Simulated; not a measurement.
```xyz
11
charge 0, multiplicity 1
Al   -0.3848    0.2922   -0.1471
N     0.0317    2.0110   -0.0159
N    -1.5219   -0.3929    1.0288
C     0.3780   -0.8123   -1.5599
H     0.6703    2.4838   -0.6334
H    -0.3263    2.6572    0.6675
H    -1.9731    0.1056    1.7776
H    -1.8132   -1.3563    1.0338
H     0.3784   -1.8729   -1.2941
H    -0.1909   -0.7135   -2.4898
H     1.4096   -0.5275   -1.7850
```

Describe the molecule in this file.

The molecule is CH₇AlN₂. Coordination: 1 Al trigonal planar; 2 N trigonal planar; 1 C tetrahedral.

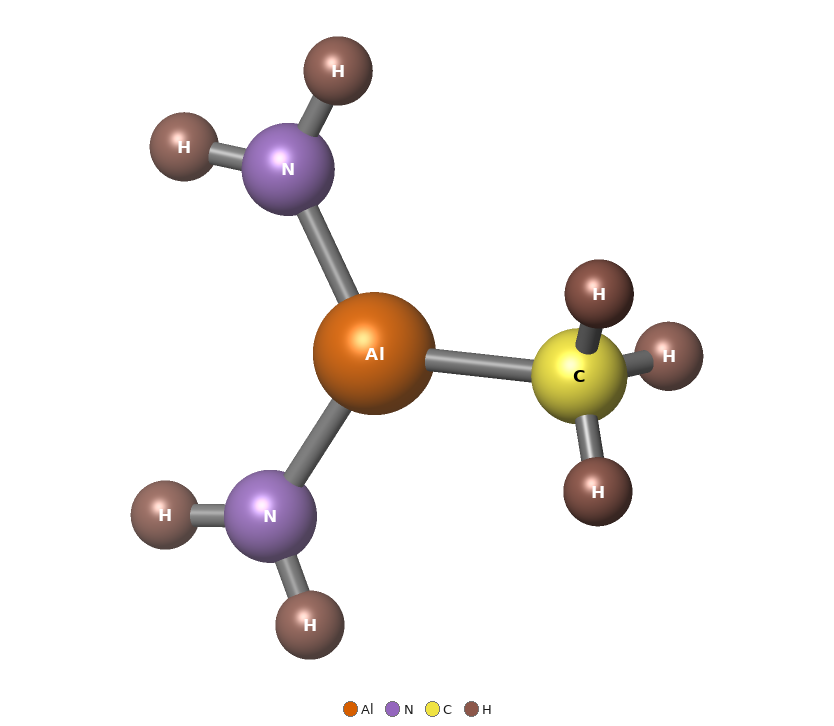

(Drawn from a calculation with the program.)

Timing: the CAM-B3LYP-D4/def2-TZVPP run behind this (11 atoms in its input) took 6.5 s of wall time on 4 threads of AMD EPYC. The host was shared with other jobs. The program was a development build.
